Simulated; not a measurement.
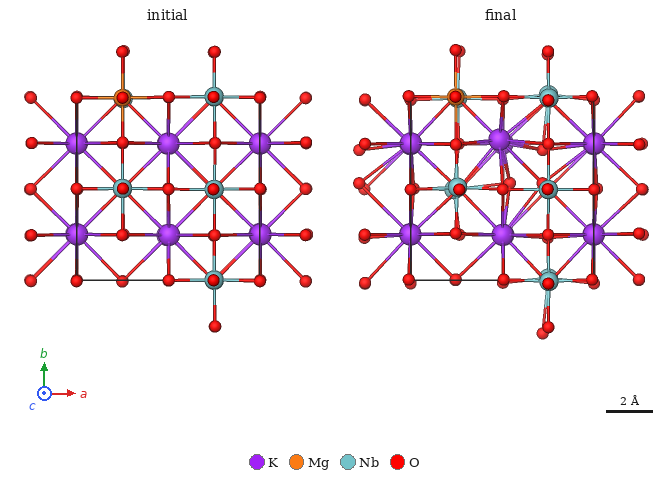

The structure of a defect cell of composition K8MgNb6O24 before (left) and after (right) a relaxation, at one scale.

A ball-and-stick model of the cell of the calculation (origin shifted), seen along the c axis.

The atoms of the start lie slightly off their symmetric places, so part of the fall in energy undoes that.

Theory: DFT, PBEsol, PAW, plane waves.

Input file:
```yaml
crystal:
  lattice:
    - [7.972960, 0.000000, 0.000000]
    - [0.000000, 7.972960, 0.000000]
    - [0.000000, 0.000000, 7.972960]
  atoms:
    - { symbol: K, position: [0.998835, 0.998088, 0.999589] }
    - { symbol: K, position: [0.000083, 0.999231, 0.500127] }
    - { symbol: K, position: [0.001693, 0.502249, 0.002468] }
    - { symbol: K, position: [0.997264, 0.504458, 0.495432] }
    - { symbol: K, position: [0.500466, 0.997365, 0.999696] }
    - { symbol: K, position: [0.495880, 0.997560, 0.502305] }
    - { symbol: K, position: [0.502865, 0.500278, 0.999677] }
    - { symbol: K, position: [0.494879, 0.498552, 0.495057] }
    - { symbol: Mg, position: [0.248323, 0.247332, 0.253192], spin: 0.308 }
    - { symbol: Nb, position: [0.252351, 0.243985, 0.751116] }
    - { symbol: Nb, position: [0.248404, 0.753683, 0.248312] }
    - { symbol: Nb, position: [0.249353, 0.753116, 0.751231] }
    - { symbol: Nb, position: [0.748852, 0.254609, 0.249066] }
    - { symbol: Nb, position: [0.748938, 0.252721, 0.753172] }
    - { symbol: Nb, position: [0.748968, 0.748119, 0.250254] }
    - { symbol: O, position: [0.247828, 0.245648, 0.000522], spin: 0.308 }
    - { symbol: O, position: [0.249691, 0.248151, 0.501571], spin: 0.308 }
    - { symbol: O, position: [0.247768, 0.749999, 0.000301] }
    - { symbol: O, position: [0.250945, 0.752352, 0.498345] }
    - { symbol: O, position: [0.749825, 0.247707, 0.003013] }
    - { symbol: O, position: [0.745748, 0.252541, 0.498721] }
    - { symbol: O, position: [0.749120, 0.750838, 0.001888], spin: 0.308 }
    - { symbol: O, position: [0.744604, 0.748791, 0.500818], spin: 0.308 }
    - { symbol: O, position: [0.998671, 0.247452, 0.256311], spin: 0.308 }
    - { symbol: O, position: [0.000052, 0.253245, 0.747836] }
    - { symbol: O, position: [0.999133, 0.752244, 0.245747] }
    - { symbol: O, position: [0.002488, 0.748549, 0.749053], spin: 0.308 }
    - { symbol: O, position: [0.502063, 0.252321, 0.251770], spin: 0.308 }
    - { symbol: O, position: [0.500462, 0.250638, 0.748771] }
    - { symbol: O, position: [0.500341, 0.749260, 0.250501] }
    - { symbol: O, position: [0.498340, 0.752725, 0.751866], spin: 0.308 }
    - { symbol: O, position: [0.250061, 0.004256, 0.251048], spin: 0.308 }
    - { symbol: O, position: [0.250315, 0.999705, 0.748868] }
    - { symbol: O, position: [0.247542, 0.498605, 0.255593], spin: 0.308 }
    - { symbol: O, position: [0.255807, 0.502050, 0.752103] }
    - { symbol: O, position: [0.754692, 0.001086, 0.242627] }
    - { symbol: O, position: [0.752253, 0.000516, 0.750580], spin: 0.308 }
    - { symbol: O, position: [0.752153, 0.498457, 0.249267] }
    - { symbol: O, position: [0.746704, 0.496225, 0.751586], spin: 0.308 }
  symmetry: { detect: false }
kpoints:
  mp_grid: { grid: [1, 1, 1], shift: [0.25, 0.25, 0.25] }
hamiltonian:
  xc: pbesol
magnetization:
  spin_polarized: true
  initial_magnetization: 4
  spin_locking: { lock_magnetization: hard }
scf:
  occupations: { method: fermi_dirac, width: 0.01 }
relax:
  f_tol: 0.03
  max_steps: 80
  escape_saddle: false
  adjacent_minimum: "off"
output:
  forces: true
  eigenvalues: true
  populations: true
```

Run as
```bash
dft run in.yaml --threads 8 --pin off --max-ram 118750MiB --runs-dir r --events-out ev --progress --plain --backend cuda --devices 0, --max-vram 170GiB
```

What changed between the two?

Answer. The energy falls by 1.467 eV per cell of the calculation in 14 geometry steps. The largest force component goes from 2.3 to 0.026 eV/Å. The largest move is that of O31, 0.48 Å along [3 2 2]. Largest moves by element: O 0.48 Å, K 0.27 Å, Nb 0.12 Å, Mg 0.05 Å. The lattice vectors keep their values. Among the contacts that change: Nb12–O31 1.985 → 2.462 Å, Nb15–O22 1.980 → 2.440 Å, Nb14–O37 2.011 → 2.432 Å, K2–O37 2.809 → 3.156 Å. Bond angles that change, for instance: K6–O31–K7 178.9° → 160.3°, K1–O22–K7 178.9° → 161.1°, K2–O37–Nb14 91.2° → 76.7°. The program noted that the starting moments weren't kept.

Limits of the set-up: the periodic images lie only 8.0 Å apart, so the values are limited by the cell's size.

Run time: the PBEsol relaxation behind this (39 atoms in its input) needed 25 s (wall time) on one NVIDIA GB200 GPU, with 8 threads of Arm Neoverse V2. The host was shared with other jobs. The program was a development build.
